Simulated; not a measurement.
# CH4BFO: molecular dynamics

The plan is to follow the molecule's vibrations and see whether its bonds hold. The start is relaxed first. Runs: 150 steps of 0.5 fs under a Langevin thermostat at 500 K; 150 steps of 0.5 fs under a Langevin thermostat at 1500 K. SMILES of the start: CB(O)F.

Method: RKS LDA/cc-pVDZ.

**1. The starting structure**

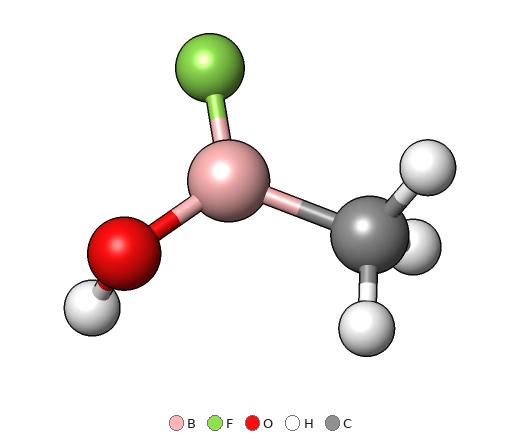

Start, viewed from a chosen angle; boron pink, fluorine green, oxygen red, hydrogen white, carbon grey.

Coordinates:

```xyz
8

B     0.0000    0.0000    0.0000
F     0.0000    0.0000    1.3200
O     1.2211    0.0000   -0.7050
H     1.5209   -0.9519   -0.8599
C    -1.3856    0.0000   -0.8000
H    -1.9458   -0.9305   -0.5708
H    -1.9898    0.8797   -0.4946
H    -1.1839    0.0508   -1.8903
```

**2. Preparing the start**

Contents of input.yaml:

```yaml
crystal:
  periodic: [false, false, false]
  atoms:
    - { symbol: B, position_ang: [0.0, 0.0, 0.0] }
    - { symbol: F, position_ang: [0.0, 0.0, 1.32] }
    - { symbol: O, position_ang: [1.2211, 0.0, -0.705] }
    - { symbol: H, position_ang: [1.5209, -0.9519, -0.8599] }
    - { symbol: C, position_ang: [-1.3856, 0.0, -0.8] }
    - { symbol: H, position_ang: [-1.9458, -0.9305, -0.5708] }
    - { symbol: H, position_ang: [-1.9898, 0.8797, -0.4946] }
    - { symbol: H, position_ang: [-1.1839, 0.0508, -1.8903] }
basis:
  gaussian: { orbitals: cc-pVDZ }
hamiltonian:
  xc: lda
relax:
  f_tol: 0.02
  max_steps: 40
output:
  orbitals: {}
```

On the command line:

```console
$ dft run input.yaml --threads 1 --pin off --max-ram 2048MiB --backend cpu --events-out ev --progress --plain --runs-dir out
```

The program printed, cut to the lines that bear on the results:

```text
Warning: RAYON_NUM_THREADS=1 ignored (pool sized by the plan → 1); use --threads N
[...]
Functional definition: SPW92
[...]
837 factors; their error is unknown
[...]
mean field -6495.17821351 eV, -238.6933967567 hartree, gradient 4.8e-5 eV, S^2 0.000000; 0 other end points of the search recorded, 0 dependent functions left out
[...]
reference -6495.17824150 eV, -238.6933977853 hartree; 16, 16 occupied and 60, 60 virtual orbitals, 837 factors
relax step   1: F+E_penalty+E_count = -6495.17821351 eV  Δ(F+E_penalty+E_count) = +0.000e0 eV  max|allowed force component| = 2.158e0 eV/Å  Δτ_max = 0.0000 Å  (25 SCF iters, accepted)
[...]
relax step   5: F+E_penalty+E_count = -6495.51559467 eV  Δ(F+E_penalty+E_count) = -9.094e-2 eV  max|allowed force component| = 2.111e0 eV/Å  Δτ_max = 0.1981 Å  (34 SCF iters, accepted)
[...]
relax step   9: F+E_penalty+E_count = -6495.83883893 eV  Δ(F+E_penalty+E_count) = -8.482e-3 eV  max|allowed force component| = 2.526e-1 eV/Å  Δτ_max = 0.0626 Å  (27 SCF iters, accepted)
[...]
relax step  13: F+E_penalty+E_count = -6495.84273376 eV  Δ(F+E_penalty+E_count) = +1.236e-5 eV  max|allowed force component| = 6.670e-2 eV/Å  Δτ_max = 0.0238 Å  (27 SCF iters, rejected (line search))
[...]
relax step  15: F+E_penalty+E_count = -6495.84304711 eV  Δ(F+E_penalty+E_count) = -1.560e-4 eV  max|allowed force component| = 2.073e-2 eV/Å  Δτ_max = 0.0350 Å  (27 SCF iters, accepted)
[...]
relax step  16: F+E_penalty+E_count = -6495.84307423 eV  Δ(F+E_penalty+E_count) = -2.711e-5 eV  max|allowed force component| = 1.641e-2 eV/Å  Δτ_max = 0.0103 Å  (28 SCF iters, accepted)
837 factors; their error is unknown
[...]
mean field -6495.84307423 eV, -238.7178299373 hartree, gradient 1.9e-5 eV, S^2 0.000000; 1 other end points of the search recorded, 0 dependent functions left out
[...]
reference -6495.84310151 eV, -238.7178309400 hartree; 16, 16 occupied and 60, 60 virtual orbitals, 837 factors
Total energy: -6495.84310151 eV, -238.7178309400 hartree
Atom 0 at    -0.029951    -0.193565    -0.173986 Å, force     0.007563    -0.001631     0.001138 eV/Å
Atom 1 at     0.103153    -0.251094     1.168233 Å, force     0.002214     0.001317    -0.015084 eV/Å
Atom 2 at     1.086061    -0.339683    -0.924735 Å, force     0.000762     0.006060     0.011122 eV/Å
Atom 3 at     1.874326    -0.470129    -0.356461 Å, force    -0.011320    -0.003315    -0.000318 eV/Å
Atom 4 at    -1.421867     0.032166    -0.819886 Å, force    -0.016408     0.000121     0.008726 eV/Å
Atom 5 at    -2.124212    -0.777675    -0.519419 Å, force     0.010639     0.012055    -0.004649 eV/Å
Atom 6 at    -1.874879     0.978382    -0.447664 Å, force     0.008166    -0.014529    -0.006688 eV/Å
Atom 7 at    -1.375730     0.069697    -1.926681 Å, force    -0.001616    -0.000077     0.005753 eV/Å
Dipole moment:     0.111286    -0.015869    -0.013656 e Å
```

Run time: 26 s. Hardware: 1 thread of Arm Neoverse V1, shared host; peak memory 0.14 GiB.

The steps of the relaxation:

```csv
step,energy from step 1 (eV),largest force component (eV/Å)
1,0.0000,2.1582
2,-0.0820,1.1667
3,-0.1465,0.5735
4,-0.2464,1.0450
5,-0.3374,2.1112
6,-0.5463,0.9017
7,-0.6432,0.4413
8,-0.6521,0.6948
9,-0.6606,0.2526
10,-0.6625,0.1741
11,-0.6643,0.0080
12,-0.6645,0.0324
13x,-0.6645,0.0667
14,-0.6647,0.0208
15,-0.6648,0.0207
16,-0.6649,0.0164
```

Step 1 is the start. 1 step was tried and not accepted (marked x).

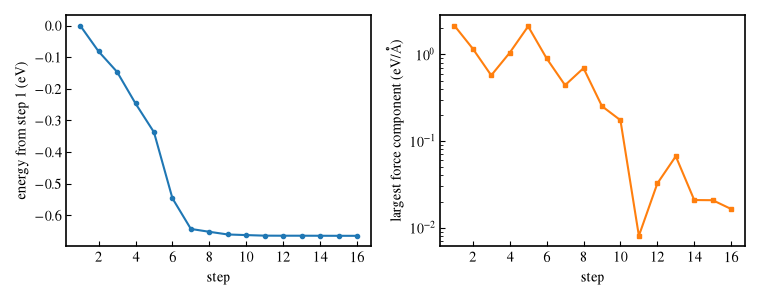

How energy and force went from step to step.

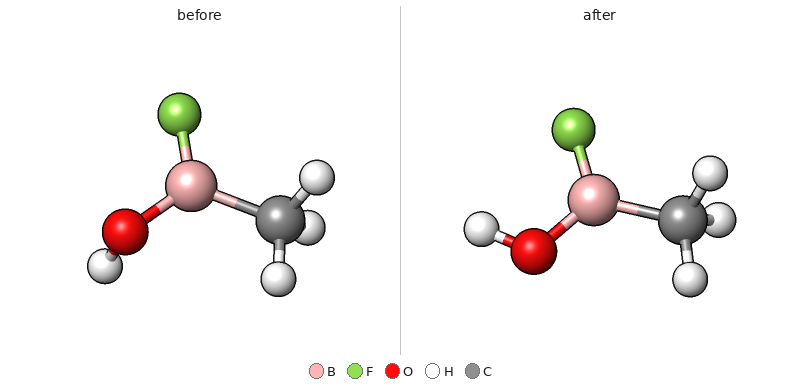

Before and after, at one scale.

After: Bond lengths: B1–F2 1.350 Å, B1–O3 1.353 Å, O3–H4 0.980 Å, B1–C5 1.551 Å, C5–H6 1.113 Å, C5–H7 1.113 Å, C5–H8 1.108 Å. Angles: F2–B1–O3 117.8°, F2–B1–C5 120.6°, O3–B1–C5 121.7°, B1–O3–H4 110.9°, B1–C5–H6 110.4°, B1–C5–H7 110.5°, B1–C5–H8 112.5°, H6–C5–H7 105.7°, H6–C5–H8 108.7°, H7–C5–H8 108.8°.

**3. Run 1**

150 steps of 0.5 fs under a Langevin thermostat at 500 K, from the relaxed start.

Contents of input.yaml:

```yaml
crystal:
  periodic: [false, false, false]
  atoms:
    - { symbol: B, position_ang: [-0.029951, -0.193565, -0.173986] }
    - { symbol: F, position_ang: [0.103153, -0.251094, 1.168233] }
    - { symbol: O, position_ang: [1.086061, -0.339683, -0.924735] }
    - { symbol: H, position_ang: [1.874326, -0.470129, -0.356461] }
    - { symbol: C, position_ang: [-1.421867, 0.032166, -0.819886] }
    - { symbol: H, position_ang: [-2.124212, -0.777675, -0.519419] }
    - { symbol: H, position_ang: [-1.874879, 0.978382, -0.447664] }
    - { symbol: H, position_ang: [-1.37573, 0.069697, -1.926681] }
basis:
  gaussian: { orbitals: cc-pVDZ }
hamiltonian:
  xc: lda
md:
  timestep: 0.5
  n_steps: 150
  ensemble: nvt_langevin
  temperature: 500.0
  initial_velocities: maxwell_boltzmann
  seed: 546704
  friction: 0.02
```

On the command line:

```console
$ dft run input.yaml --threads 1 --pin off --max-ram 2048MiB --backend cpu --events-out ev --progress --plain --runs-dir out
```

The program printed, cut to the lines that bear on the results:

```text
Warning: RAYON_NUM_THREADS=1 ignored (pool sized by the plan → 1); use --threads N
[...]
[... 1 set-up line as earlier in the session ...]
[...]
837 factors; their error is unknown
[...]
mean field -6495.84308364 eV, -238.7178302833 hartree, gradient 3.0e-5 eV, S^2 0.000000; 0 other end points of the search recorded, 0 dependent functions left out
[...]
reference -6495.84311091 eV, -238.7178312855 hartree; 16, 16 occupied and 60, 60 virtual orbitals, 837 factors
md step     0: t =     0.00 fs  T =   437.5 K  F+E_penalty+E_count = -6495.84308364 eV  E_kin = 0.452410 eV  (25 SCF iters)
[...]
md step    18: t =     9.00 fs  T =   131.4 K  F+E_penalty+E_count = -6495.55010680 eV  E_kin = 0.135882 eV  (29 SCF iters)
[...]
md step    36: t =    18.00 fs  T =   392.3 K  F+E_penalty+E_count = -6495.57407378 eV  E_kin = 0.405632 eV  (26 SCF iters)
[...]
md step    54: t =    27.00 fs  T =   521.4 K  F+E_penalty+E_count = -6495.46198102 eV  E_kin = 0.539201 eV  (28 SCF iters)
[...]
md step    72: t =    36.00 fs  T =   461.8 K  F+E_penalty+E_count = -6495.41260263 eV  E_kin = 0.477526 eV  (28 SCF iters)
md step    73: t =    36.50 fs  T =   413.7 K  F+E_penalty+E_count = -6495.37593902 eV  E_kin = 0.427763 eV  (28 SCF iters)
md step    74: t =    37.00 fs  T =   384.5 K  F+E_penalty+E_count = -6495.36177752 eV  E_kin = 0.397621 eV  (26 SCF iters)
```

**4. More of the same log: dynamics from the start**

The log, continued, cut to the lines that bear on the results:

```text
md step    75: t =    37.50 fs  T =   441.5 K  F+E_penalty+E_count = -6495.36425514 eV  E_kin = 0.456569 eV  (28 SCF iters)
[...]
md step    94: t =    47.00 fs  T =   475.2 K  F+E_penalty+E_count = -6495.31357052 eV  E_kin = 0.491363 eV  (30 SCF iters)
[...]
md step   113: t =    56.50 fs  T =   536.3 K  F+E_penalty+E_count = -6495.48922704 eV  E_kin = 0.554613 eV  (30 SCF iters)
[...]
md step   132: t =    66.00 fs  T =   562.0 K  F+E_penalty+E_count = -6495.36666099 eV  E_kin = 0.581181 eV  (29 SCF iters)
[...]
md step   149: t =    74.50 fs  T =   598.6 K  F+E_penalty+E_count = -6495.53686605 eV  E_kin = 0.619000 eV  (28 SCF iters)
[...]
md step   150: t =    75.00 fs  T =   632.7 K  F+E_penalty+E_count = -6495.55198546 eV  E_kin = 0.654269 eV  (26 SCF iters)
Total energy: -6495.55201280 eV, -238.7071336271 hartree
Atom 0 at    -0.101101    -0.075211    -0.407048 Å, force    -0.644817     0.038010     1.187751 eV/Å
Atom 1 at     0.100545    -0.231017     0.930094 Å, force    -0.761611     0.441996    -0.035863 eV/Å
Atom 2 at     0.929010    -0.409632    -1.133629 Å, force     2.545704    -0.353136    -1.635302 eV/Å
Atom 3 at     1.765446    -0.489316    -0.618943 Å, force    -0.339598    -0.277378    -0.040910 eV/Å
Atom 4 at    -1.338389     0.439533    -1.175645 Å, force     0.436333    -0.501977     0.881708 eV/Å
Atom 5 at    -2.223584     0.077837    -0.667163 Å, force    -1.025680    -0.368442     0.151381 eV/Å
Atom 6 at    -1.352772     1.523414    -1.001638 Å, force    -0.050238     0.580486    -0.501681 eV/Å
Atom 7 at    -1.268882     0.083853    -2.222434 Å, force    -0.160093     0.440441    -0.007083 eV/Å
Dipole moment:     0.143777     0.051474    -0.045490 e Å
```

It took 2.8 min on 1 thread of Arm Neoverse V1, shared host; peak memory 0.13 GiB.

**5. What the atoms did**

One step in 6; energies are changes from step 0:

```csv
time (fs),T (K),potential energy change (meV/atom)
0.0,438,0.0
3.0,299,17.1
6.0,215,22.4
9.0,131,36.6
12.0,264,31.6
15.0,221,37.1
18.0,392,33.6
21.0,451,40.4
24.0,361,56.4
27.0,521,47.6
30.0,672,37.9
33.0,716,29.9
36.0,462,53.8
39.0,476,52.1
42.0,438,56.7
45.0,451,65.7
48.0,432,75.9
51.0,648,56.2
54.0,638,45.2
57.0,528,40.1
60.0,507,46.7
63.0,840,23.4
66.0,562,59.6
69.0,610,53.5
72.0,331,89.1
75.0,633,36.4
```

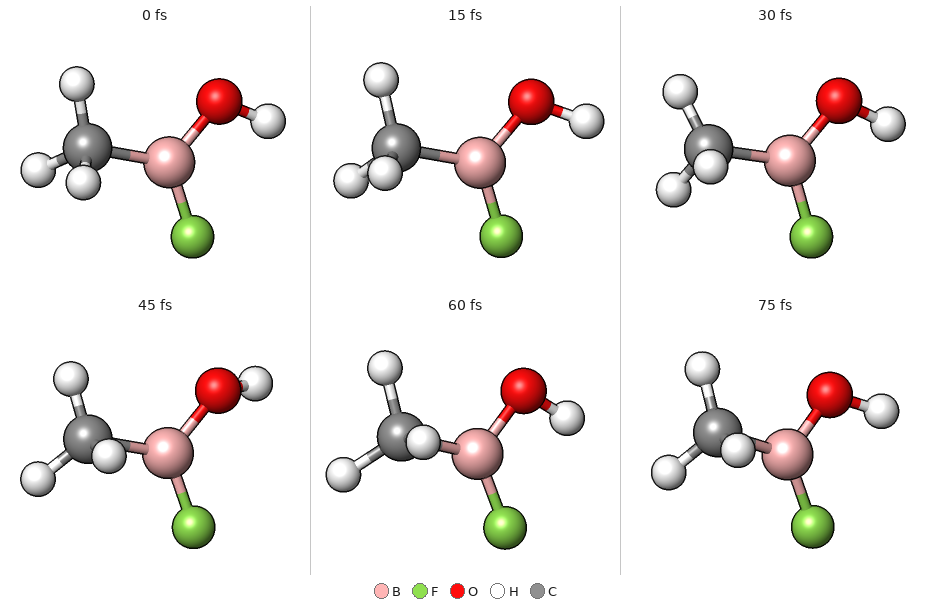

Six frames of the run, seen from a chosen angle. Sticks join atoms within a bonding distance in each frame.

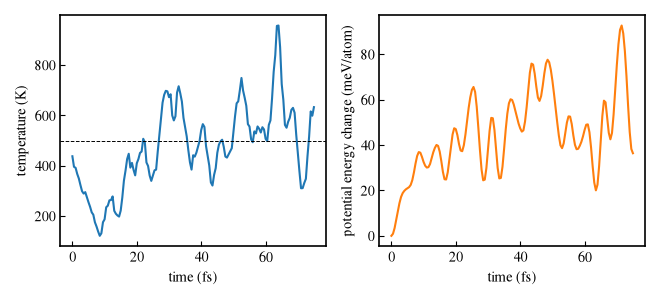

Time series of the run, each on its own scale. The dashed line is the set temperature.

(Part 1 of 2 ends here.)
